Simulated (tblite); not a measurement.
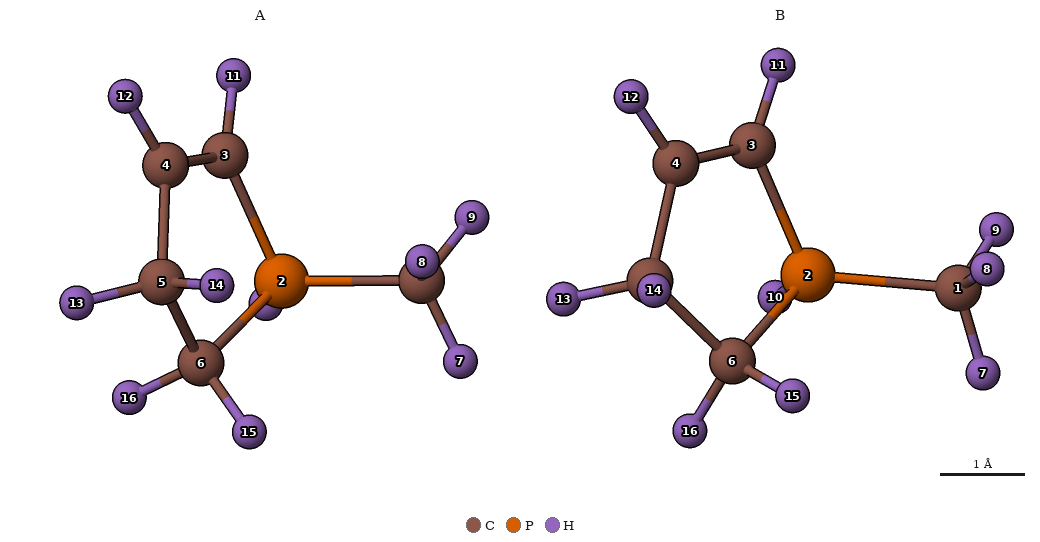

Two geometries of C5H10P (charge +1), drawn at one scale. One is the start of a relaxation, the other its converged end. A ball-and-stick model, seen at a tilt.

Method: GFN2-xTB geometry optimisation, gas phase (tblite 0.8.0). 

> Which geometry has the lower energy?

Structure B is the relaxed one. Over 80 geometry steps the energy falls by 6.95 kcal/mol. The atom that moves furthest after the best rigid fit is H14 (1.00 Å). Largest moves by element: H 1.00 Å, C 0.41 Å, P 0.28 Å. Some distances before and after: P2–C3 1.740 → 1.782 Å, C4–C5 1.518 → 1.489 Å, P2–H10 1.398 → 1.383 Å, C3–H11 1.087 → 1.077 Å. Among the angles between lasting bonds that change: C1–P2–C3 103.9° → 115.8°, C1–P2–H10 119.1° → 107.6°, C1–P2–C6 104.5° → 114.9°. Groups turn about P2–C6 by about 35°, C5–C6 by about 35°, P2–C3 by about 25°.

Timing: the GFN2-xTB geometry optimisation behind this (16 atoms in its input) took 0.71 s on one thread of Intel Xeon Platinum 8259CL, with a peak memory of 0.18 GiB. The host was shared with other jobs.
